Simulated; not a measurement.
SnH₅O₃F: several calculations on one system

**1. Relaxation**

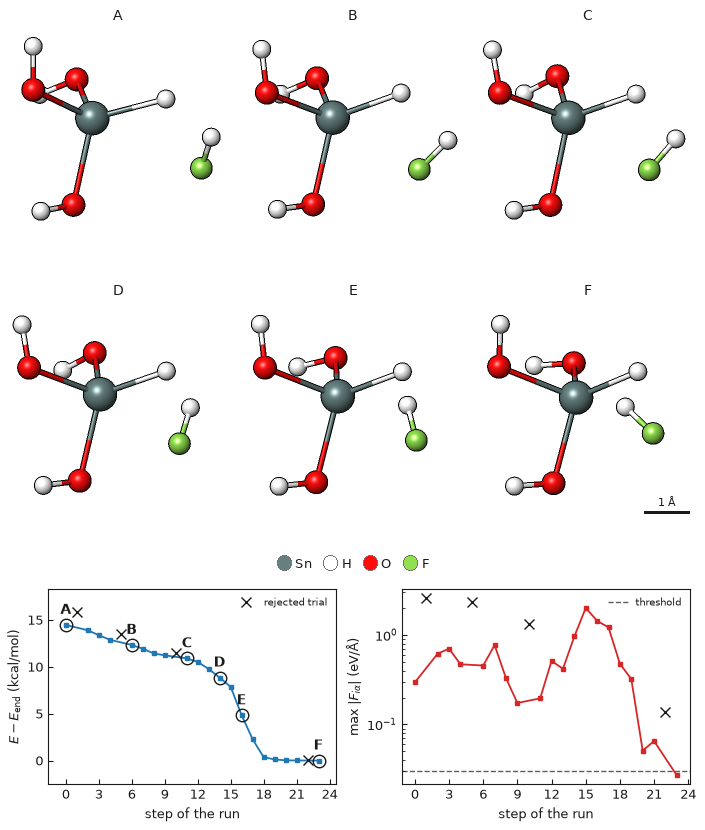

Frames of a relaxation of SnH$_{5}$O$_{3}$F, marked on the history of the run. Style: ball-and-stick. Shown at a tilt.

The run was meant to prepare an end point of a later path (reaction) calculation, from a guessed geometry; whether the relaxed structure still is that end point isn't judged here.

Theory: RKS r2SCAN-D4/def2-SVP. (no spin polarisation; force threshold 0.03 eV/Å; at most 50 steps)

Question: What happens along the run?

Answer: After 19 accepted moves (23 points after the start) the energy has fallen by 14.5 kcal/mol. Largest force component: 0.3 eV/Å at the start, 0.027 eV/Å at the end. The line search rejected the trial steps at points 1, 5, 10, 22 of the run, counted from 0. The atom that moves furthest after the best rigid fit is an H atom (1.56 Å). By element the largest moves are H 1.56 Å, O 0.64 Å, F 0.48 Å, Sn 0.41 Å. Near-neighbour distances that change, for instance: F–Sn 3.065 → 2.492 Å, H–Sn 2.834 → 2.398 Å, O–Sn 1.976 → 2.043 Å, F–H 0.927 → 0.984 Å. Bond angles that change, for instance: O–Sn–O 110.3° → 101.7°, H–Sn–O 116.1° → 122.5°, H–Sn–O 104.9° → 109.8°. Among other motions, groups turn about O–Sn by about 25°. From step 0 to 6: the F atom moves most (0.38 Å), energy −2.14 kcal/mol. From step 6 to 11: an H atom moves most (0.38 Å), energy −1.43 kcal/mol. From step 11 to 14: an H atom moves most (0.44 Å), energy −2.05 kcal/mol. From step 14 to 16: an H atom moves most (0.38 Å), energy −4.03 kcal/mol. From step 16 to 23: an H atom moves most (0.37 Å), energy −4.82 kcal/mol.

**2. Relaxation**

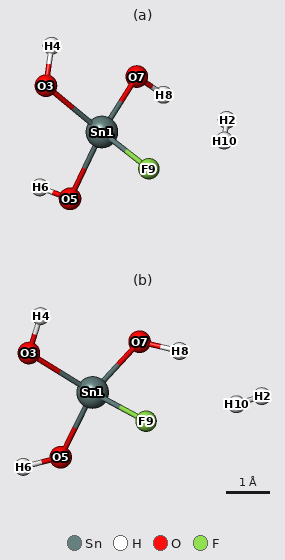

The structure of SnH5O3F before (top) and after (bottom) a relaxation, at one scale.

A ball-and-stick model, seen at a tilt.

The run was meant to prepare an end point of a later path (reaction) calculation, from a guessed geometry; whether the relaxed structure still is that end point isn't judged here.

Level of theory: RKS r2SCAN-D4/def2-SVP.

The input:
```yaml
crystal:
  periodic: [false, false, false]
  atoms:
    - { symbol: Sn, position_ang: [0.26504, 0.398844, -0.273717] }
    - { symbol: H, position_ang: [-0.125616, -0.316171, 2.558648] }
    - { symbol: O, position_ang: [1.736612, -0.033686, -1.50318] }
    - { symbol: H, position_ang: [1.907807, -0.987718, -1.47379] }
    - { symbol: O, position_ang: [-1.137867, 1.551999, -1.032122] }
    - { symbol: H, position_ang: [-1.501178, 1.158626, -1.839745] }
    - { symbol: O, position_ang: [-0.41638, -1.380328, 0.255277] }
    - { symbol: H, position_ang: [-1.205145, -1.310922, 0.813932] }
    - { symbol: F, position_ang: [0.960843, 1.551646, 1.06425] }
    - { symbol: H, position_ang: [0.160585, 0.33871, 2.615146] }
basis:
  gaussian: { orbitals: def2-SVP }
hamiltonian:
  xc: r2scan
  dispersion: d4
relax:
  f_tol: 0.03
  max_steps: 50
output:
  orbitals: {}
```

Run as
```bash
dft run input.yaml --threads 4 --pin off --max-ram 5120MiB --backend cpu --events-out ev --progress --plain --runs-dir out
```

**Summarise the run.**

The largest move after the best rigid fit is that of H2, 0.87 Å. Largest moves by element: H 0.87 Å, O 0.53 Å, F 0.36 Å, Sn 0.34 Å. Among the contacts that change: Sn1–F9 1.898 → 1.944 Å, H2–H10 0.717 → 0.760 Å, Sn1–O7 1.977 → 1.964 Å, Sn1–O5 1.968 → 1.960 Å. Among the angles between lasting bonds that change: O7–Sn1–F9 119.0° → 103.5°, O3–Sn1–O7 103.1° → 113.3°, O5–Sn1–F9 100.2° → 108.7°. Among other motions, groups turn about Sn1–O5 by about 75°, Sn1–O7 by about 45°, Sn1–O3 by about 35°. After 20 accepted moves (27 points after the start) the energy has fallen by 4.62 kcal/mol. The largest force component goes from 1.6 to 0.0068 eV/Å. The line search rejected the trial steps at points 7, 10, 15, 16, 19, 22, 24 of the run, counted from 0. The forces were under the threshold at step 9 (counted from 0), but the run went on from there. The run took 45 s on 4 threads of Arm Neoverse V2 (shared host), peak memory 0.18 GiB.

**3. Path**

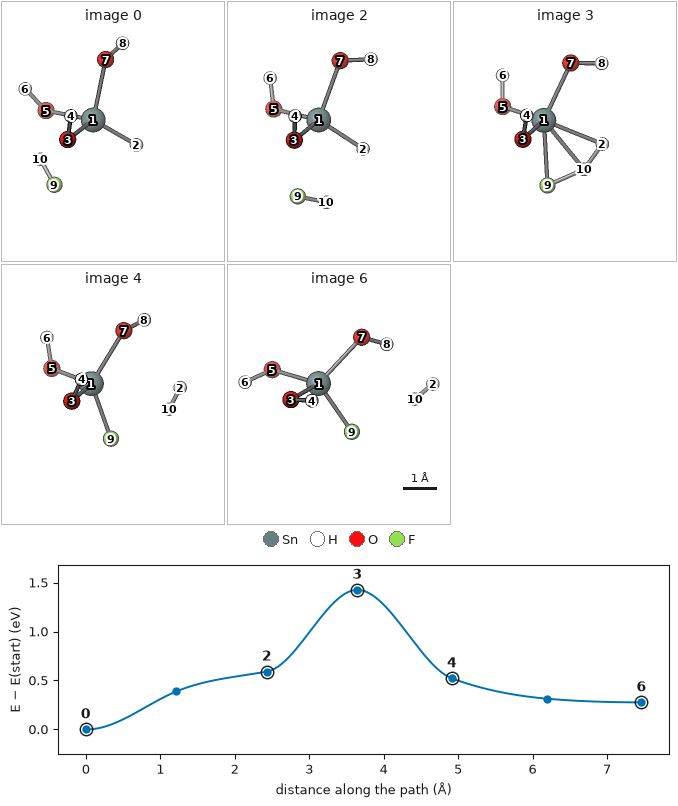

A nudged-elastic-band calculation for SnH$_{5}$O$_{3}$F. Images are numbered from 0 (start) to 6 (end). The picture is a ball-and-stick view, seen from a free direction.

Method: RKS r2SCAN-D4/def2-SVP. Run with 5 movable images; climbing image; force threshold 0.05 eV/Å; iteration limit 60; starting path through a guess of the saddle point.

Describe the mechanism and the energy profile.

Answer. Forward barrier 1.43 eV, backward barrier 1.15 eV, with image 3 at the top; the reaction energy is +0.28 eV. Breaking: F9–H10 (0.98 → 1.23 at the top → 2.36 Å), Sn1–H2 (1.70 → 2.02 at the top → 3.97 Å). Forming: H2–H10 (3.05 → 0.98 at the top → 0.76 Å), Sn1–F9 (2.49 → 2.12 at the top → 1.94 Å). The band converged in 14 iterations. The largest component of the band force went from 62 to 0.015 eV/Å. The climbing image converged on the top of the path. Its vibrational analysis gives 2 imaginary modes over 30i cm⁻¹, so it isn't confirmed as a transition state.
